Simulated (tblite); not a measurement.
## Run report: C6H9FP2Si, frequency calculation

- system: C6H9FP2Si
- method: GFN2-xTB harmonic vibrations, gas phase (tblite 0.8.0)

It belongs to a series of runs on one base structure; here: H on C replaced by propynyl.

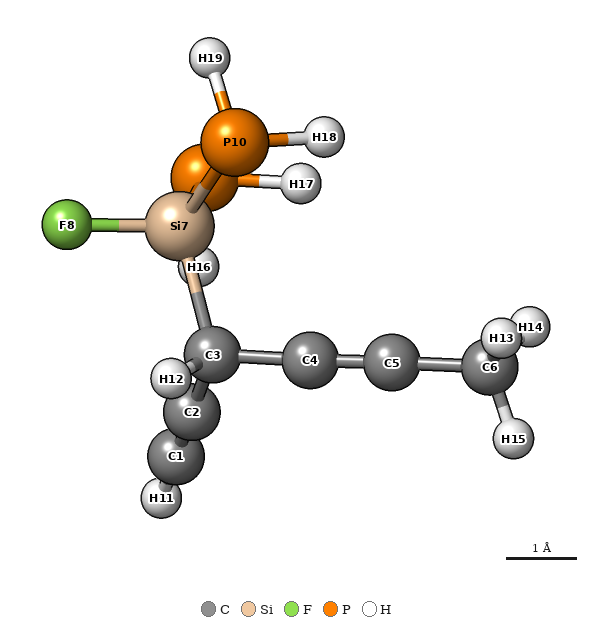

Fig. 1: The structure as given in the input (ball-and-stick view, seen at a tilt; atoms are numbered from 1 in the order of the input). Bond lengths as drawn: C–C 1.20 to 1.45 Å, C–H 1.05 to 1.10 Å, C–Si 1.94 Å, F–Si 1.63 Å, H–P 1.38 to 1.39 Å and P–Si 2.25 to 2.26 Å.

Input file
```
{"job": {"kind": "ir", "xc": "GFN2-xTB", "basis": "xTB"}, "charge": 0, "multiplicity": 1}
C     -0.027971    -2.291381     2.416707
C      0.025696    -1.179627     1.974643
C      0.046619     0.136758     1.381464
C      1.087339     0.229622     0.375802
C      1.914033     0.283809    -0.490977
C      2.935467     0.370477    -1.511645
Si    -1.673619     0.552842     0.576039
F     -2.616566     0.930431     1.849620
P     -2.714371    -1.194834    -0.404917
P     -1.400011     2.478172    -0.562653
H     -0.043639    -3.250227     2.841361
H      0.235207     0.877939     2.166892
H      3.115719     1.414326    -1.768537
H      2.617595    -0.165598    -2.406170
H      3.864487    -0.069358    -1.149326
H     -2.069609    -2.137992     0.379516
H     -1.772494    -1.302991    -1.418719
H     -0.855372     1.867825    -1.679055
H     -2.678313     2.459058    -1.094258
```

The first line tells a small driver script what to run in tblite; the rest is the geometry in Å.

Launch command:
```bash
OMP_NUM_THREADS=1 python <driver script> task.json out
```

Output
```
mode    cm-1     km/mol
  1       5.2      0.74
  2      33.3      0.05
  3      42.2      3.41
  4      69.8      8.66
  5      72.3      8.21
  6      78.3      0.53
  7      82.7      1.52
  8      92.7      2.07
  9     128.8      0.69
 10     144.6      2.17
 11     175.2     23.42
 12     182.4     21.53
 13     236.0      0.87
 14     249.1      4.35
 15     289.5      0.10
 16     342.2      1.24
 17     343.3      2.51
 18     425.6     22.29
 19     471.6      0.61
 20     523.9     78.82
 21     607.8     64.97
 22     645.8     21.13
 23     674.9      5.34
 24     693.7      3.07
 25     700.6     60.68
 26     712.0     25.22
 27     723.9     51.42
 28     768.1    173.68
 29     826.5      3.40
 30    1006.2      7.33
 31    1025.4     10.77
 32    1028.5     16.35
 33    1073.0     24.18
 34    1128.6      8.14
 35    1131.8     12.67
 36    1167.7     14.77
 37    1244.6     39.62
 38    1391.7      3.55
 39    1456.3      4.96
 40    1458.4      5.76
 41    2277.0     29.43
 42    2284.1     84.73
 43    2303.2    108.67
 44    2358.8     95.56
 45    2380.6    136.08
 46    2407.2      2.33
 47    2898.5     18.27
 48    2997.6     24.17
 49    3001.5     21.46
 50    3008.6     31.08
 51    3397.7      5.73
```

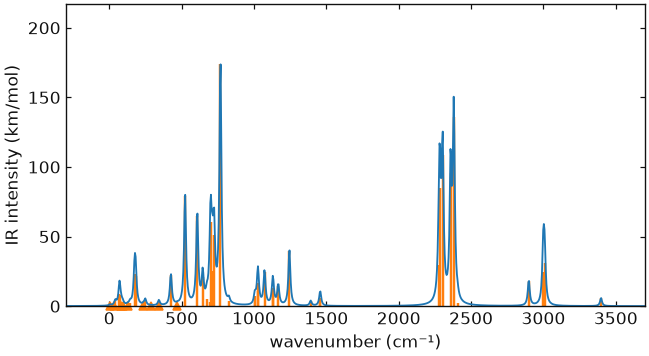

Fig. 2: Harmonic infrared spectrum, unscaled: sticks (degenerate modes added up, dark ones marked on the axis) with a Lorentzian envelope of 16 cm⁻¹ full width, scaled to the tallest stick. 51 modes from 5 to 3398 cm⁻¹, none imaginary. The strongest line is at 768 cm⁻¹ (174 km/mol).

Results in brief

- outcome: converged
- total energy: −784.9288 eV
- zero-point energy: 75.4370 kcal/mol
- hardware: 1 CPU thread, shared host
- wall time: 1.1 s
- peak memory: 0.18 GiB

Hardware used: one thread of Arm Neoverse V1. The machine was shared with other jobs.
